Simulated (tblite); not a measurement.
# Geometry relaxation, with input and output: C₄H₇BFN

System: C₄H₇BFN, SMILES BN1C=C(F)CC1.
Method: GFN2-xTB geometry optimisation, gas phase (tblite 0.8.0).

It belongs to a series of runs on one base structure; here: constitutional isomer.

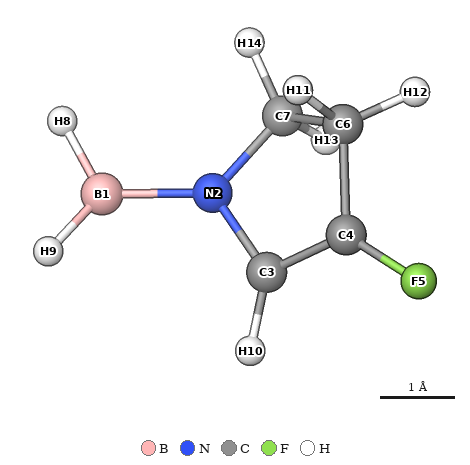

The starting structure (ball-and-stick view, seen at a tilt; atoms are numbered from 1 in the order of the input).

**Input**
```
{"job": {"kind": "relax", "xc": "GFN2-xTB", "basis": "xTB"}, "charge": 0, "multiplicity": 1}
B      2.199700     0.216500     0.295900
N      0.736400     0.168000    -0.126800
C     -0.141200     1.278800    -0.084000
C     -1.388400     0.804500     0.094500
F     -2.551800     1.472300     0.206600
C     -1.318100    -0.703500     0.200800
C     -0.043900    -0.946200    -0.612000
H      2.820900    -0.790300     0.336600
H      2.662300     1.089300     0.974200
H      0.106200     2.341700    -0.193100
H     -1.085900    -1.043100     1.222800
H     -2.175200    -1.197900    -0.245300
H     -0.226400    -0.754400    -1.681800
H      0.404700    -1.936200    -0.410600
```

The first line tells a small driver script what to run in tblite; the rest is the geometry in Å.

Hardware: 1 CPU thread, shared host.

Command:
```bash
OMP_NUM_THREADS=1 python <driver script> task.json out
```

**What the program printed**
```
step      E/eV     max force
  0    -571.81430    4.794
  1    -572.13771    1.077
  2    -572.23785    1.261
  3    -572.33564    1.044
  4    -572.36948    0.470
  5    -572.39584    0.472
  6    -572.43274    0.485
  7    -572.45176    0.373
  8    -572.46526    0.327
  9    -572.47422    0.254
 10    -572.48291    0.308
 11    -572.49060    0.250
 12    -572.49829    0.251
 13    -572.50573    0.250
 14    -572.51434    0.304
 15    -572.52678    0.392
 16    -572.54520    0.351
 17    -572.56471    0.421
 18    -572.57851    0.394
 19    -572.58985    0.280
 20    -572.59711    0.283
 21    -572.60502    0.309
 22    -572.61506    0.309
 23    -572.62602    0.275
 24    -572.63699    0.248
 25    -572.64613    0.268
 26    -572.65321    0.225
 27    -572.65888    0.236
 28    -572.66271    0.220
 29    -572.66725    0.189
 30    -572.67194    0.156
 31    -572.67572    0.131
 32    -572.67906    0.158
 33    -572.68208    0.153
 34    -572.68514    0.139
 35    -572.68785    0.114
 36    -572.68983    0.092
 37    -572.69165    0.140
 38    -572.69419    0.142
 39    -572.69753    0.166
 40    -572.70055    0.174
 41    -572.70217    0.148
 42    -572.70413    0.102
 43    -572.70549    0.119
 44    -572.70698    0.073
 45    -572.70793    0.059
 46    -572.70836    0.044
 47    -572.70857    0.038
 48    -572.70884    0.036
 49    -572.70911    0.031
 50    -572.70925    0.025
 51    -572.70931    0.021
 52    -572.70935    0.014
 53    -572.70938    0.014
 54    -572.70943    0.020
 55    -572.70948    0.025
 56    -572.70953    0.028
 57    -572.70959    0.023
 58    -572.70965    0.018
 59    -572.70971    0.016
 60    -572.70975    0.015
 61    -572.70978    0.015
 62    -572.70981    0.013
 63    -572.70983    0.011
 64    -572.70986    0.010
 65    -572.70987    0.008
```

**Trajectory as extended XYZ (Å, eV, eV/Å), 7 of the 66 frames kept, from step=0 to step=65**
```
14
Properties=species:S:1:pos:R:3:forces:R:3 step=0 energy=-571.81430
B     2.1997    0.2165    0.2959   -2.8490  -0.4750   0.2020
N     0.7364    0.1680   -0.1268    4.4690   1.6080   0.6540
C    -0.1412    1.2788   -0.0840   -0.9370  -0.0520   0.2550
C    -1.3884    0.8045    0.0945    0.6860  -0.0900   0.1550
F    -2.5518    1.4723    0.2066    0.3220  -0.0650  -0.0460
C    -1.3181   -0.7035    0.2008   -0.2290  -0.3180  -0.5040
C    -0.0439   -0.9462   -0.6120   -0.0060  -0.0100   0.4190
H     2.8209   -0.7903    0.3366   -0.3670   0.1480  -0.4490
H     2.6623    1.0893    0.9742   -0.5680  -0.0450  -0.8150
H     0.1062    2.3417   -0.1931    0.3090  -0.8870   0.1660
H    -1.0859   -1.0431    1.2228   -0.5840   0.1760  -0.1400
H    -2.1752   -1.1979   -0.2453   -0.1950  -0.1060   0.3090
H    -0.2264   -0.7544   -1.6818   -0.0030  -0.5010   0.0520
H     0.4047   -1.9362   -0.4106   -0.0480   0.6160  -0.2590
14
Properties=species:S:1:pos:R:3:forces:R:3 step=11 energy=-572.49060
B     2.1024    0.1953    0.3264   -0.0510  -0.0090  -0.0170
N     0.8026    0.2200   -0.1384   -0.0800  -0.0740  -0.1900
C    -0.1187    1.2755   -0.0462   -0.0950  -0.0240   0.1140
C    -1.3482    0.7918    0.1125    0.0100  -0.0650   0.0040
F    -2.4914    1.4841    0.2301    0.0580  -0.0200   0.0430
C    -1.3170   -0.7181    0.1772    0.0390  -0.0360  -0.1060
C     0.0086   -0.9301   -0.5724   -0.0800   0.0000   0.0160
H     2.6799   -0.8184    0.2548    0.1110   0.0320   0.0250
H     2.5265    1.1639    0.8163    0.1730   0.0740  -0.0690
H     0.2149    2.2937   -0.0945   -0.0150   0.0160   0.0830
H    -1.2348   -1.0439    1.2242   -0.0610   0.0230  -0.1470
H    -2.1764   -1.2093   -0.2761    0.0570   0.0750  -0.0640
H    -0.1784   -0.8359   -1.6584    0.0820  -0.1030   0.2130
H     0.5292   -1.8691   -0.3775   -0.1470   0.1090   0.0940
14
Properties=species:S:1:pos:R:3:forces:R:3 step=22 energy=-572.61506
B     2.1452    0.2537    0.2065   -0.1320   0.0000  -0.0820
N     0.7992    0.2216   -0.1272    0.0330   0.0760  -0.1070
C    -0.1183    1.2666    0.0354    0.0200  -0.0280   0.2150
C    -1.3578    0.7963    0.1409    0.0090  -0.0230  -0.0330
F    -2.4728    1.5051    0.3869    0.0490  -0.0300  -0.0630
C    -1.3818   -0.7053    0.0656   -0.1510   0.0120   0.0790
C     0.0245   -0.9649   -0.4939   -0.1890  -0.1290   0.1670
H     2.7318   -0.7550    0.2273    0.0910  -0.0470  -0.0970
H     2.6390    1.2727    0.4884    0.0090   0.0510   0.0220
H     0.2262    2.2757    0.1758   -0.0130  -0.0710  -0.1350
H    -1.5056   -1.1064    1.0797    0.0280  -0.0320  -0.0620
H    -2.1841   -1.1174   -0.5454    0.0520   0.0970  -0.0970
H    -0.0287   -1.0866   -1.5892    0.1410   0.1890   0.2000
H     0.4826   -1.8565   -0.0730    0.0540  -0.0660  -0.0080
14
Properties=species:S:1:pos:R:3:forces:R:3 step=32 energy=-572.67906
B     2.1713    0.2814    0.1046    0.0890   0.0370   0.0290
N     0.7953    0.2032   -0.0249    0.0440   0.0100  -0.1160
C    -0.1169    1.2409    0.1512    0.0410  -0.0200   0.0260
C    -1.3629    0.7841    0.2029    0.0190   0.0590  -0.0340
F    -2.4681    1.5143    0.4231   -0.0510  -0.0210  -0.0420
C    -1.4298   -0.7034    0.0187   -0.0590   0.0470  -0.0060
C     0.0297   -0.9999   -0.3660   -0.0550   0.0100   0.0230
H     2.8057   -0.7026    0.0583   -0.0360   0.0260  -0.0910
H     2.6615    1.3308    0.2751   -0.0060  -0.0300   0.0540
H     0.2342    2.2497    0.2514   -0.0150  -0.0010   0.0640
H    -1.7340   -1.1928    0.9491    0.0070  -0.0190  -0.0460
H    -2.1377   -0.9830   -0.7641    0.0340  -0.0290   0.0530
H     0.1124   -1.1542   -1.4511   -0.0030  -0.0880   0.1310
H     0.4388   -1.8692    0.1496   -0.0090   0.0200  -0.0470
14
Properties=species:S:1:pos:R:3:forces:R:3 step=43 energy=-572.70549
B     2.1783    0.3119   -0.0097    0.1010   0.0300   0.0550
N     0.7983    0.2037    0.0004   -0.0600  -0.0470   0.0090
C    -0.1104    1.2289    0.2464    0.0170  -0.0330  -0.0230
C    -1.3620    0.7857    0.2309    0.0020   0.0240  -0.0050
F    -2.4732    1.5162    0.4173   -0.0290   0.0170   0.0390
C    -1.4476   -0.6852   -0.0392    0.0230   0.0260   0.0150
C     0.0359   -1.0277   -0.2618    0.0300   0.0310  -0.0410
H     2.8244   -0.6465   -0.1953   -0.0330  -0.0060  -0.0410
H     2.6638    1.3587    0.1855   -0.0080  -0.0140   0.0020
H     0.2426    2.2274    0.4231   -0.0070  -0.0310  -0.0090
H    -1.8898   -1.2199    0.8037    0.0180  -0.0080   0.0370
H    -2.0602   -0.8862   -0.9173   -0.0350  -0.0510  -0.0620
H     0.2093   -1.3372   -1.2967    0.0340  -0.0110   0.0160
H     0.3899   -1.8303    0.3905   -0.0520   0.0730   0.0070
14
Properties=species:S:1:pos:R:3:forces:R:3 step=54 energy=-572.70943
B     2.1790    0.3180   -0.0301    0.0070  -0.0130   0.0020
N     0.7980    0.2042    0.0040    0.0090  -0.0010  -0.0070
C    -0.1105    1.2245    0.2630   -0.0030  -0.0020   0.0040
C    -1.3641    0.7873    0.2302   -0.0030   0.0030  -0.0050
F    -2.4727    1.5184    0.4337   -0.0100  -0.0020   0.0090
C    -1.4508   -0.6800   -0.0615    0.0070  -0.0030   0.0060
C     0.0376   -1.0291   -0.2439    0.0080  -0.0020  -0.0020
H     2.8153   -0.6354   -0.2678   -0.0090   0.0010   0.0020
H     2.6672    1.3597    0.1796   -0.0030  -0.0030  -0.0010
H     0.2452    2.2177    0.4584   -0.0090   0.0050  -0.0070
H    -1.9087   -1.2201    0.7704   -0.0040  -0.0020  -0.0050
H    -2.0446   -0.8808   -0.9558    0.0130   0.0140   0.0050
H     0.2461   -1.3816   -1.2571   -0.0030  -0.0020   0.0010
H     0.3623   -1.8033    0.4548   -0.0020   0.0080  -0.0010
14
Properties=species:S:1:pos:R:3:forces:R:3 step=65 energy=-572.70987
B     2.1787    0.3189   -0.0429    0.0010   0.0000  -0.0020
N     0.7979    0.2074    0.0024    0.0030   0.0020  -0.0050
C    -0.1116    1.2251    0.2695   -0.0010  -0.0020   0.0030
C    -1.3646    0.7858    0.2389   -0.0020  -0.0040   0.0030
F    -2.4745    1.5112    0.4554    0.0000   0.0020  -0.0020
C    -1.4499   -0.6776   -0.0712   -0.0040  -0.0050   0.0010
C     0.0399   -1.0300   -0.2313   -0.0030   0.0000  -0.0030
H     2.8087   -0.6374   -0.2848    0.0010  -0.0010   0.0020
H     2.6717    1.3593    0.1599   -0.0030   0.0030   0.0010
H     0.2405    2.2191    0.4673    0.0050   0.0010  -0.0010
H    -1.9278   -1.2286    0.7418    0.0010  -0.0020  -0.0010
H    -2.0258   -0.8604   -0.9811    0.0050   0.0030   0.0050
H     0.2593   -1.4041   -1.2340    0.0040  -0.0010  -0.0010
H     0.3569   -1.7891    0.4877   -0.0060   0.0020   0.0000
```

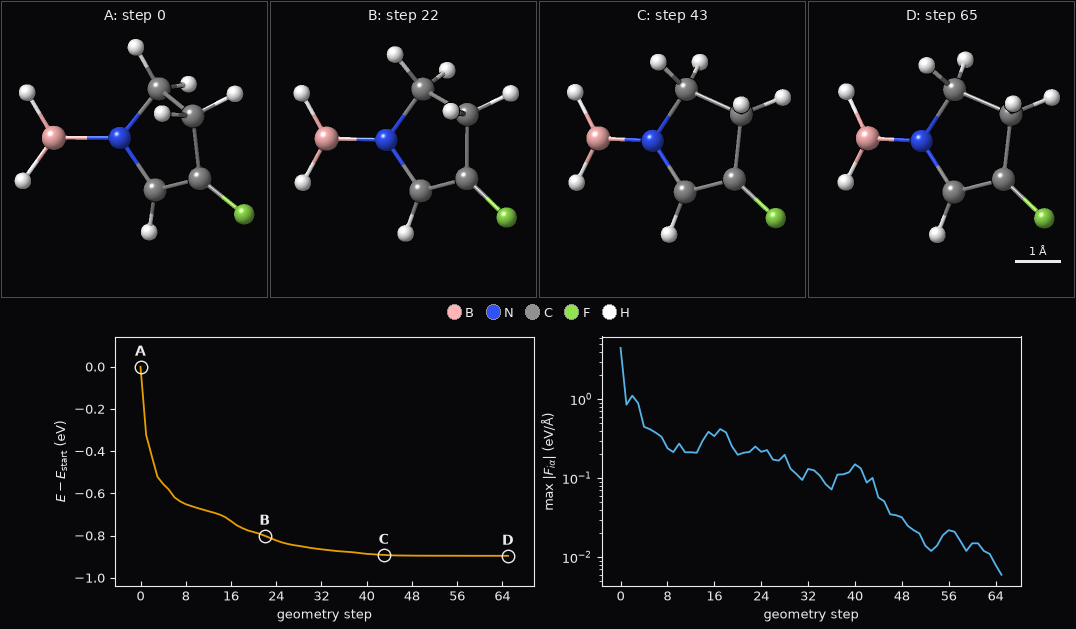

Frames of the relaxation (ball-and-stick view, seen at a tilt) above the curves, on which the letters mark them (steps are counted from 0).

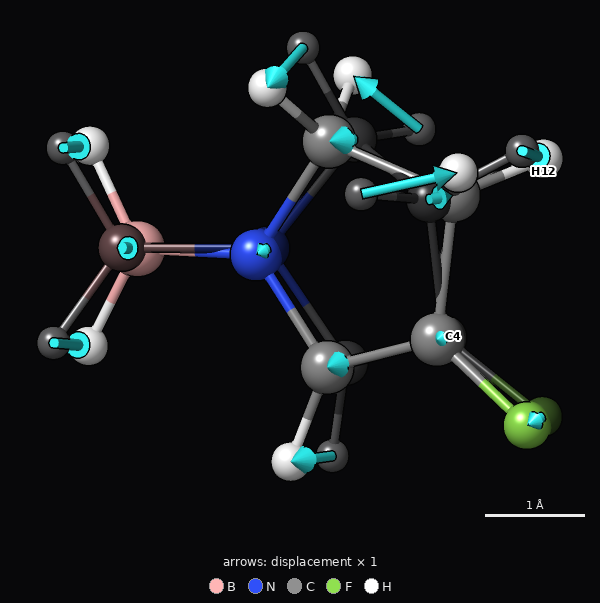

Start (faint) and end (solid) with the displacements as teal arrows, at true length (ball-and-stick view, seen at a tilt). The two geometries are laid on each other by the best rigid fit. Over 65 geometry steps the energy falls by 0.896 eV. Largest force component: 4.5 eV/Å at the start, 0.006 eV/Å at the end. The atom that moves furthest after the best rigid fit is H11 (1.01 Å). Largest moves by element: H 1.01 Å, C 0.40 Å, B 0.32 Å, F 0.22 Å, N 0.16 Å. Among the contacts that change: B1–N2 1.524 → 1.386 Å, B1–H9 1.198 → 1.169 Å, N2–C7 1.444 → 1.470 Å, N2–C3 1.416 → 1.391 Å. Among the angles that change: H8–B1–H9 113.4° → 122.4°, N2–C7–C6 98.6° → 106.8°, N2–C3–H10 128.1° → 119.9°. (Atoms are counted from 1 in the order of the input.)

**Summary**

```tsv
quantity	value
outcome	converged
total energy	−572.7099 eV
wall time	0.53 s
peak memory	0.18 GiB
```

Hardware used: one thread of Arm Neoverse N1. The machine was shared with other jobs.
